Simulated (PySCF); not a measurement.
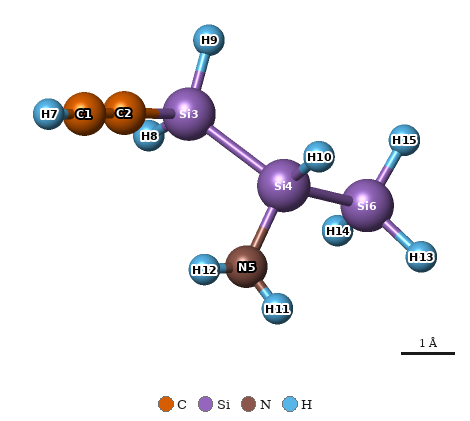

Figure 1. The structure as given in the input (ball-and-stick view, seen at a tilt; atoms are numbered from 1 in the order of the input). Bond lengths as drawn: C–C 1.20 Å, C–H 1.05 Å, C–Si 1.85 Å, H–N 1.01 Å, H–Si 1.47 to 1.49 Å, N–Si 1.73 Å and Si–Si 2.31 to 2.32 Å.

# Run report: C2H9NSi3, spin–spin coupling calculation

C2H9NSi3, computed with PBE/6-311G** indirect spin-spin coupling, non-relativistic, gas phase (PySCF 2.14.0).

The run did not end well. The geometry comes from this level: GFN2-xTB.

### The input
```
{"job": {"kind": "j", "xc": "PBE", "basis": "6-311G**", "scf": {"max_cycle": 3}}, "charge": 0, "multiplicity": 1}
C      3.396402     0.180865     1.734597
C      2.492540    -0.391147     1.183836
Si     1.047729    -1.199739     0.350330
Si    -0.722234     0.285131     0.131088
N     -0.052989     1.613718    -0.757786
Si    -2.580814    -0.392729    -1.064079
H      4.199510     0.663655     2.214724
H      1.581126    -1.718662    -0.918331
H      0.721064    -2.366888     1.185531
H     -1.149987     0.708295     1.494554
H     -0.656335     2.356719    -1.072221
H      0.831729     2.002080    -0.471861
H     -3.590147     0.654161    -1.263972
H     -2.262031    -0.898302    -2.402128
H     -3.259976    -1.489167    -0.366195
```

The first line tells a small driver script what to run in PySCF; the rest is the geometry in Å.

Run on 1 CPU thread, shared host.

Launched with:
```bash
OMP_NUM_THREADS=1 python <driver script> task.json out
```

### The program's output
```
final grid: 117536 points
cycle   1  E = -1004.1190753729  dE =  2.714e-01  |g| = 7.001e-01  |ddm| = 3.099e+00
cycle   2  E = -1003.8436109888  dE =  2.755e-01  |g| = 1.244e+00  |ddm| = 2.724e+00
cycle   3  E = -1004.2176341813  dE = -3.740e-01  |g| = 2.098e-01  |ddm| = 2.356e+00
SCF not converged, last energy = -1004.2176341813
```

### Outcome

- outcome: not converged
- total energy: −1004.217634 hartree
- HOMO: −6.24 eV
- LUMO: −1.52 eV
- dipole moment: 1.45 D
- wall time: 7.3 s
- peak memory: 0.63 GiB

Some settings of this run were drawn to be unusual or wrong. The run did not converge. At least one of its steps failed, so the values that rest on that step are not results.

Hardware: one thread of Arm Neoverse V1. The machine was shared with other jobs.
